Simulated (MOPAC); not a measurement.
# CH$_{5}$GaS: geometry relaxation

CH$_{5}$GaS, SMILES C[S][GaH2], computed with PM6-D3H4X, closed shell, dispersion D3H4X, COSMO solvent hexane (MOPAC 23.2.5).

The geometry comes from this level: GFN2-xTB.

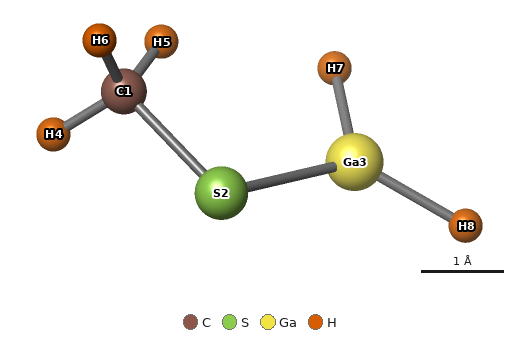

Figure 1. The input geometry (ball-and-stick view, seen at a tilt; atoms are numbered from 1 in the order of the input). Sticks mark near contacts.

Input (calc.mop):
```
BFGS CYCLES=200 EPS=1.88 PM6-D3H4X THREADS=1 AUX(PRECISION=6)
job CH5GaS

C    0.000000  1    0.000000  1    0.000000  1     0   0   0
S    1.839952  1    0.000000  1    0.000000  1     1   0   0
Ga   2.219263  1   97.857470  1    0.000000  1     2   1   0
H    1.085827  1  108.195939  1  114.395380  1     1   2   3
H    1.094877  1  110.547687  1  353.610537  1     1   2   3
H    1.085440  1  107.780361  1  233.147267  1     1   2   3
H    1.582927  1  116.706422  1    1.617382  1     3   2   1
H    1.569755  1  124.824781  1  181.470418  1     3   2   1
```

File mol.xyz:
```
8
job CH5GaS
C     -0.676370     1.126080    -0.393200
S     -1.264230    -0.532450     0.144500
Ga     0.721380    -1.456840     0.502250
H     -0.949270     1.261060    -1.435470
H      0.408840     1.206860    -0.272580
H     -1.177390     1.869700     0.218510
H      1.987350    -0.535600     0.269240
H      0.949690    -2.938810     0.966760
```

Launch command:
```bash
obabel mol.xyz -omopin -xk "BFGS CYCLES=200 EPS=1.88 PM6-D3H4X THREADS=1 AUX(PRECISION=6)" -O calc.mop
mopac calc.mop
```

What the program printed:
```
MOPAC v23.2.5
PM6-D3H4X CALCULATION RESULTS

 *  PM6-D3H4   - CORRECT DISPERSION AND HYDROGEN BOND TERMS USING THE D3H4 METHOD
 *  EPS=1.88   - USE COSMO IMPLICIT SOLVATION MODEL
 *  BFGS       - USE THE BFGS GEOMETRY OPTIMIZER
 *  THREADS=1  - MULTI-THREADING NOT USED
 *  CYCLES=    - DO A MAXIMUM OF 200 STEPS
 *  AUX        - OUTPUT AUXILIARY INFORMATION
BFGS CYCLES=200 EPS=1.88 PM6-D3H4X THREADS=1 AUX(PRECISION=6)
 job CH5GaS

  ATOM    CHEMICAL      BOND LENGTH      BOND ANGLE     TWIST ANGLE
 NUMBER    SYMBOL       (ANGSTROMS)      (DEGREES)       (DEGREES)
   (I)                     NA:I           NB:NA:I       NC:NB:NA:I       NA    NB    NC
     1       C          0.00000000  *    0.0000000  *    0.0000000  *     0     0     0
     2       S          1.83995200  *    0.0000000  *    0.0000000  *     1     0     0
     3      Ga          2.21926300  *   97.8574700  *    0.0000000  *     2     1     0
     4       H          1.08582700  *  108.1959390  *  114.3953800  *     1     2     3
     5       H          1.09487700  *  110.5476870  *   -6.3894630  *     1     2     3
     6       H          1.08544000  *  107.7803610  * -126.8527330  *     1     2     3
     7       H          1.58292700  *  116.7064220  *    1.6173820  *     3     2     1
     8       H          1.56975500  *  124.8247810  * -178.5295820  *     3     2     1

          CARTESIAN COORDINATES

    NO.       ATOM           X           Y           Z

     1         C          0.0000      0.0000      0.0000
     2         S          1.8400      0.0000      0.0000
     3        Ga          2.1433      2.1984      0.0000
     4         H         -0.3391     -0.4261     -0.9394
     5         H         -0.3843      1.0189      0.1141
     6         H         -0.3315     -0.6199      0.8271
     7         H          0.8404      3.0964      0.0399
     8         H          3.5420      2.9103     -0.0331

           Empirical Formula: C H5 S Ga  =     8 atoms

      MOLECULAR POINT GROUP   :   C1

      RHF CALCULATION, NO. OF DOUBLY OCCUPIED LEVELS = 9

          Geometry optimization using BFGS
 CYCLE:     1 TIME:   0.016 TIME LEFT:  2.00D  GRAD.:    17.585 HEAT: -3.084641
 CYCLE:     2 TIME:   0.008 TIME LEFT:  2.00D  GRAD.:     6.595 HEAT: -3.764010
 TEST ON GRADIENT SATISFIED
                    HOWEVER, A COMPONENT OF GRADIENT IS LARGER THAN  1.00

 CYCLE:     3 TIME:   0.016 TIME LEFT:  2.00D  GRAD.:     4.119 HEAT: -3.877684
 TEST ON GRADIENT SATISFIED
                    HOWEVER, A COMPONENT OF GRADIENT IS LARGER THAN  1.00

 CYCLE:     4 TIME:   0.008 TIME LEFT:  2.00D  GRAD.:     4.780 HEAT: -3.929721
 TEST ON GRADIENT SATISFIED
                    HOWEVER, A COMPONENT OF GRADIENT IS LARGER THAN  1.00

 CYCLE:     5 TIME:   0.016 TIME LEFT:  2.00D  GRAD.:     1.900 HEAT: -4.002625
 TEST ON GRADIENT SATISFIED
PETERS TEST SATISFIED

 -------------------------------------------------------------------------------
 BFGS CYCLES=200 EPS=1.88 PM6-D3H4X THREADS=1 AUX(PRECISION=6)
 job CH5GaS

     PETERS TEST WAS SATISFIED IN BFGS OPTIMIZATION
     SCF FIELD WAS ACHIEVED

                              PM6-D3H4X CALCULATION

          FINAL HEAT OF FORMATION =         -4.00744 KCAL/MOL =     -16.76712 KJ/MOL
          VAN DER WAALS AREA      =        113.77 SQUARE ANGSTROMS

          DIELECTRIC ENERGY       =         -0.06226 EV
          COSMO AREA              =        113.77 SQUARE ANGSTROMS
          COSMO VOLUME            =        100.05 CUBIC ANGSTROMS

          GRADIENT NORM           =          0.59626          =       0.21081 PER ATOM
          IONIZATION POTENTIAL    =          9.267034 EV
          HOMO LUMO ENERGIES (EV) =         -9.267 -0.822
          NO. OF FILLED LEVELS    =          9
          MOLECULAR WEIGHT        =        118.8455         POINT GROUP:  C1

          MOLECULAR DIMENSIONS (Angstroms)

            Atom       Atom       Distance
            H     8    H     6     5.24995
            H     7    S     2     2.83273
            H     4    H     6     1.77994

          SCF CALCULATIONS        =         11

          WALL-CLOCK TIME         =      0.102 SECONDS
          COMPUTATION TIME        =      0.086 SECONDS

  ATOM    CHEMICAL      BOND LENGTH      BOND ANGLE     TWIST ANGLE
 NUMBER    SYMBOL       (ANGSTROMS)      (DEGREES)       (DEGREES)
   (I)                     NA:I           NB:NA:I       NC:NB:NA:I       NA    NB    NC
     1       C          0.01000000  *    0.0100000  *    0.0100000  *     0     0     0
     2       S          1.80930085  *   -0.5729578  *   -0.5729578  *     1     0     0
     3      Ga          2.20275754  *  108.7613112  *   -0.5729578  *     2     1     0
     4       H          1.11538647  *  107.7466840  *  114.6745154  *     1     2     3
     5       H          1.11040236  *  114.2331119  *   -6.9070732  *     1     2     3
     6       H          1.11607514  *  107.0261573  * -127.5264930  *     1     2     3
     7       H          1.49052187  *  117.8321065  *    0.1189409  *     3     2     1
     8       H          1.49038795  *  112.8528050  * -179.7696984  *     3     2     1

                             CARTESIAN COORDINATES

   1    C        0.009999999     0.010000000     0.010000000
   2    S        1.819300847     0.010000000     0.010000000
   3   Ga        2.527765824     2.095717663     0.010000000
   4    H       -0.329980035    -0.433474664    -0.955313824
   5    H       -0.445764749     1.015208477     0.131769505
   6    H       -0.316796018    -0.640036575     0.856333587
   7    H        1.503525141     3.178574528     0.012736249
   8    H        4.014344850     2.202059462     0.004479600

           Empirical Formula: C H5 S Ga  =     8 atoms

      MOLECULAR POINT GROUP   :   C1

                  EIGENVALUES
 -29.09908 -22.98698 -18.24023 -14.56540 -14.48944 -13.45349 -12.21170 -10.14380
  -9.26703  -0.82202   0.11494   0.62956   2.16864   2.27862   2.34700   2.35951
   2.94889   3.62449   4.68185   5.26943   5.28473   6.00675

              NET ATOMIC CHARGES AND DIPOLE CONTRIBUTIONS

  ATOM NO.   TYPE          CHARGE      No. of ELECS.   s-Pop       p-Pop       d-Pop
    1          C          -0.491357        4.4914     1.11114     3.38022
    2          S          -0.089413        6.0894     1.92030     4.06573     0.10338
    3         Ga          -0.295412        3.2954     1.32250     1.97291
    4          H           0.183683        0.8163     0.81632
    5          H           0.180993        0.8190     0.81901
    6          H           0.184817        0.8152     0.81518
    7          H           0.159095        0.8409     0.84091
    8          H           0.167595        0.8324     0.83241
 DIPOLE           X         Y         Z       TOTAL
 POINT-CHG.    -0.971     1.132     0.003     1.491
 HYBRID        -0.531    -0.206     0.003     0.570
 SUM           -1.502     0.926     0.006     1.765

          ATOMIC ORBITAL ELECTRON POPULATIONS

     Atom    s        px        py        pz      x^2-y^2     xz        z^2       yz        xy
    1  C   1.11114   0.98523   1.19735   1.19763
    2  S   1.92030   0.99643   1.25714   1.81217   0.04637   0.01115   0.02378   0.00329   0.01878
    3 Ga   1.32250   1.00670   0.78583   0.18038
    4  H   0.81632
    5  H   0.81901
    6  H   0.81518
    7  H   0.84091
    8  H   0.83241

 *                    *
 * JOB ENDED NORMALLY *
 *                    *

 TOTAL JOB TIME:             0.10 SECONDS

 == MOPAC DONE ==
```

Trajectory as extended XYZ (Å, eV, eV/Å), 5 frames, from step=0 to step=4:
```
8
Properties=species:S:1:pos:R:3 step=0 energy=-0.13376
C     0.0100    0.0100    0.0100
S     1.8510    0.0100    0.0100
Ga    2.3914    2.1520    0.0100
H    -0.3295   -0.4222   -0.9520
H    -0.4301    1.0219    0.1328
H    -0.3183   -0.6236    0.8597
H     1.2382    3.0805    0.0170
H     3.8223    2.5184   -0.0029
8
Properties=species:S:1:pos:R:3 step=1 energy=-0.16322
C     0.0100    0.0100    0.0100
S     1.8312    0.0100    0.0100
Ga    2.4650    2.1247    0.0100
H    -0.3221   -0.4317   -0.9556
H    -0.4368    1.0197    0.1305
H    -0.3019   -0.6357    0.8630
H     1.3498    3.1115    0.0339
H     3.9346    2.3442    0.0276
8
Properties=species:S:1:pos:R:3 step=2 energy=-0.16815
C     0.0100    0.0100    0.0100
S     1.8255    0.0100    0.0100
Ga    2.4941    2.1138    0.0100
H    -0.3246   -0.4347   -0.9550
H    -0.4414    1.0173    0.1306
H    -0.3081   -0.6377    0.8608
H     1.4041    3.1311   -0.0137
H     3.9727    2.2842   -0.0208
8
Properties=species:S:1:pos:R:3 step=3 energy=-0.17041
C     0.0100    0.0100    0.0100
S     1.8144    0.0100    0.0100
Ga    2.5568    2.0878    0.0100
H    -0.3359   -0.4391   -0.9518
H    -0.4533    1.0105    0.1306
H    -0.3340   -0.6395    0.8518
H     1.5433    3.1827    0.0387
H     4.0471    2.1606    0.0409
8
Properties=species:S:1:pos:R:3 step=4 energy=-0.17357
C     0.0100    0.0100    0.0100
S     1.8161    0.0100    0.0100
Ga    2.5373    2.0924    0.0100
H    -0.3298   -0.4348   -0.9554
H    -0.4473    1.0146    0.1282
H    -0.3139   -0.6417    0.8571
H     1.5181    3.1793    0.0180
H     4.0242    2.1887    0.0096
```

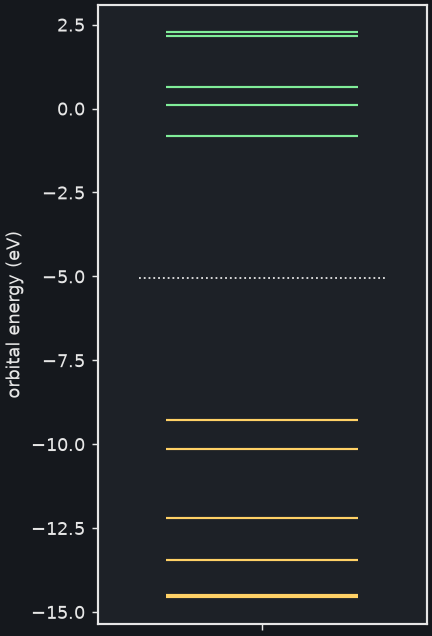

Figure 2. Orbital energies near the frontier; the dotted line parts filled from empty levels, and levels within 0.02 eV of each other stand side by side. Highest filled −9.27 eV, lowest empty −0.82 eV, 8.45 eV apart.

Summary:

```csv
quantity,value
outcome,converged
heat of formation,−4.01 kcal/mol
basis functions,22
HOMO,−9.27 eV
LUMO,−0.82 eV
dipole moment,1.76 D
hardware,"1 thread of Arm Neoverse N1, 16 GiB of memory available, shared host"
peak memory,0.12 GiB
```

Notes:

MOPAC's energies along a path are heats of formation.
